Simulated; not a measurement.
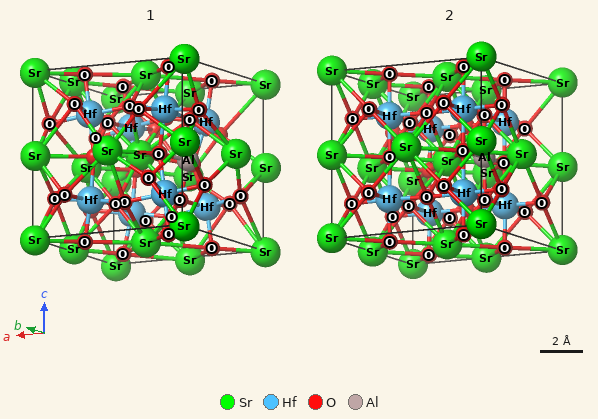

Two geometries of a defect cell of composition Sr$_{8}$Hf$_{8}$O$_{24}$Al (cell charge +2), drawn at one scale. One is the start of a relaxation, the other its converged end. A ball-and-stick model of the cell of the calculation, seen from a free direction.

The calculation used DFT, PBEsol, PAW, plane waves. Set-up: plane-wave cutoff 420 eV; k-point mesh 1 × 1 × 1; mesh shifted by (0.25, 0.25, 0.25); collinear spin; atoms relaxed in a fixed cell; force threshold 0.03 eV/Å; at most 80 steps.

**Which of the two is the end point?**

Structure 1 is the relaxed one. The energy falls by 10.342 eV per cell of the calculation in 16 geometry steps. Largest force component: 13 eV/Å at the start, 0.026 eV/Å at the end. The largest move is that of a Sr atom, 0.74 Å along −a. Largest moves by element: Sr 0.74 Å, O 0.60 Å, Al 0.23 Å, Hf 0.10 Å. The lattice vectors keep their values. Among the contacts that change: Sr–Sr 4.119 → 2.971 Å, O–Sr 2.890 → 3.714 Å, O–Sr 2.898 → 3.661 Å, O–Sr 2.940 → 3.698 Å. Bond angles that change, for instance: O–Al–O 178.7° → 137.6°, Hf–O–Hf 179.6° → 145.0°, Hf–O–Hf 178.0° → 145.2°.

Limits of the set-up: the periodic images lie only 8.2 Å apart, so the values are limited by the cell's size; the cell is charged, on a uniform background, and energies carry no finite-size correction.

The PBEsol relaxation behind this (41 atoms in its input) took 3.2 min of wall time on 7 threads of Arm Neoverse V2. Launch command: `dft run in.yaml --threads 7 --pin off --max-ram 13300MiB --runs-dir r --events-out ev --progress --plain`. The host was shared, and the program was a development build.
